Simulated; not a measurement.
**CO···FH₃Si (SMILES [C-]#[O+].[SiH3]F): density, localisation and related maps**

The calculation's input:

```
crystal:
  periodic: [false, false, false]
  atoms:
    - {symbol: C, position_ang: [-0.345327, -0.318759, -3.044409]}
    - {symbol: O, position_ang: [0.442648, 0.169724, -2.409082]}
    - {symbol: Si, position_ang: [0.011247, 0.049012, 1.111912]}
    - {symbol: F, position_ang: [-1.131252, -0.671610, 0.251577]}
    - {symbol: H, position_ang: [-0.332209, -0.097758, 2.545988]}
    - {symbol: H, position_ang: [0.050689, 1.479427, 0.729162]}
    - {symbol: H, position_ang: [1.304202, -0.609937, 0.814953]}
basis:
  gaussian: {orbitals: "def2-TZVPPD.json"}
hamiltonian: {xc: pbe0, dispersion: d4}
output: {orbitals: {seedname: orbitals}}
```

Run with:

```sh
dft run in.yaml --threads 4 --pin off --events-out ev --progress --plain --max-ram 9574MiB
```

Geometry: PBE0-D4/def2-TZVP.

These are results of RKS PBE0-D4/def2-TZVPPD, not measurements.

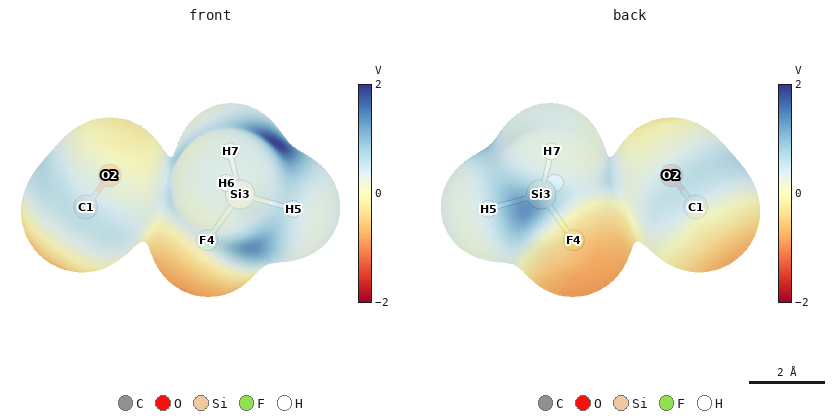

Figure 1. The molecular electrostatic potential painted on the density surface at 0.002 e/bohr³, seen from the front and from behind; red is negative and blue positive.

Q: Describe the electrostatic potential map.

A: The most negative region (about −0.9 V) lies over F4, the most positive (about +1.9 V) over Si3.

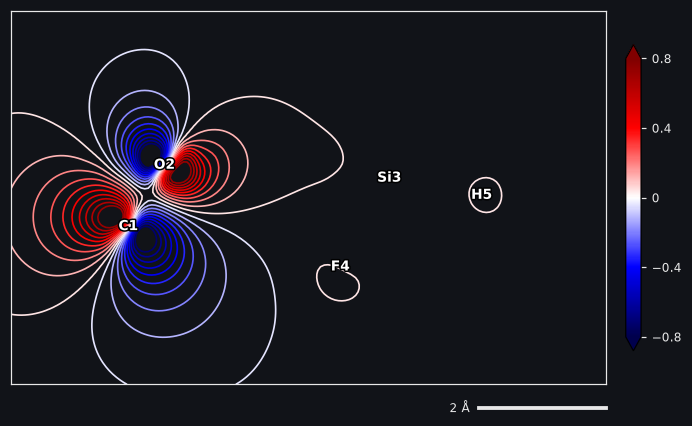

Figure 2. The LUMO on the plane of atoms F4, Si3 and H5 (values in Å⁻³ᐟ²; the overall sign is arbitrary).

Q: Describe this orbital and give its energy.

A: Its weight (Hirshfeld) is mainly on C1 (about 70 %) and O2 (about 25 %); π-antibonding (π*) across C1–O2. Its energy is −0.64 eV.

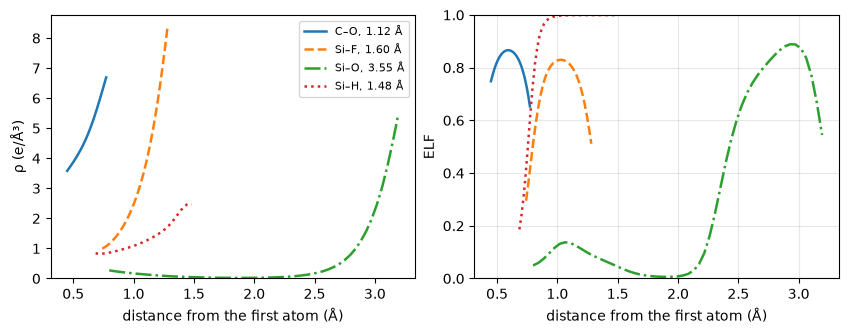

Figure 3. Total electron density and electron localisation function along straight lines between neighbouring atoms. The curves leave out the atomic cores.

Q: What can be read from the curves?

A: C–O (1.12 Å): ρ at the midpoint is about 4.3 e/Å³; the ELF peaks at about 0.85 between the atoms; a short, multiple covalent bond.
Si–F (1.60 Å): ρ at the midpoint is about 1.2 e/Å³; the ELF peaks at about 0.85 in the valence shell of F, 0.6 Å from its nucleus, and is about 0.50 at the midpoint.
Si3···O2 (3.55 Å): the density falls to about 0.02 e/Å³ on the way; the ELF dips to about 0 between them; a non-bonded, intermolecular contact.
Si–H (1.48 Å): ρ at the midpoint is about 0.83 e/Å³; the ELF climbs to about 1 towards the hydrogen, as it does in any bond to H.

Cost: the PBE0-D4/def2-TZVPPD run behind this (7 atoms in its input) took 1.8 s of wall time on 4 threads of Intel Xeon Platinum 8259CL. The host was shared, so the time is rough. The program was a development build.
